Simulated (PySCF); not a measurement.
Input file:

```
{"job": {"kind": "nmr", "xc": "PBE0", "basis": "pcSseg-2"}, "charge": 0, "multiplicity": 1}
N     -1.535887    -0.347847    -0.303085
S     -1.364084     0.397180    -1.486239
F     -0.204848     0.124107    -2.485814
F     -2.446413     0.460120    -2.601082
F     -1.133690     1.935487    -1.481844
```

Command:

```sh
OMP_NUM_THREADS=2 python probes_run.py task.json out
```

Geometry: PBE0-D3(BJ)/def2-TZVP.

Computed with PBE0/pcSseg-2, SCF density, gas phase, non-relativistic (PySCF).

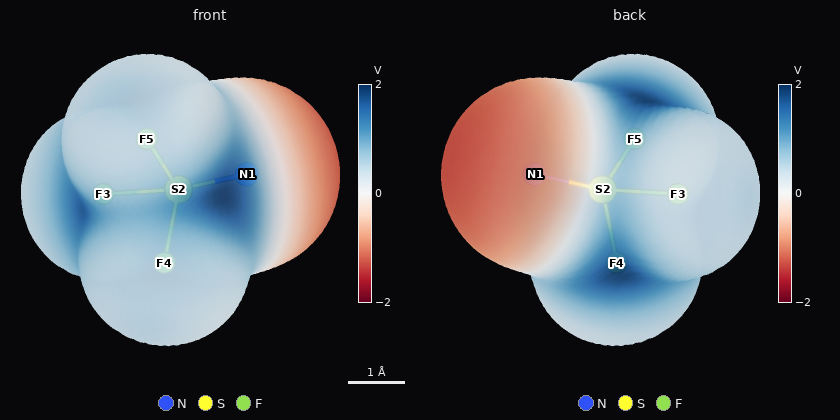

F₃NS (SMILES N#S(F)(F)F). The molecular electrostatic potential painted on the density surface at 0.002 e/bohr³, seen from the front and from behind; the colour scale runs from red (negative) to blue (positive).

> Describe the electrostatic potential map.

The most negative region (about −1.3 V) lies over N1, the most positive (about +1.9 V) over S2. N1 is a likely acceptor of a hydrogen bond.

> What dipole moment does the calculation give?

Its dipole moment is 2.04 D.

Run time: the PBE0/pcSseg-2 NMR shielding run behind this (5 atoms in its input) needed 55 s (wall time) on 2 threads of Intel Xeon at 2.5 GHz, with a peak memory of 0.99 GiB. The host was shared, so the time is rough.
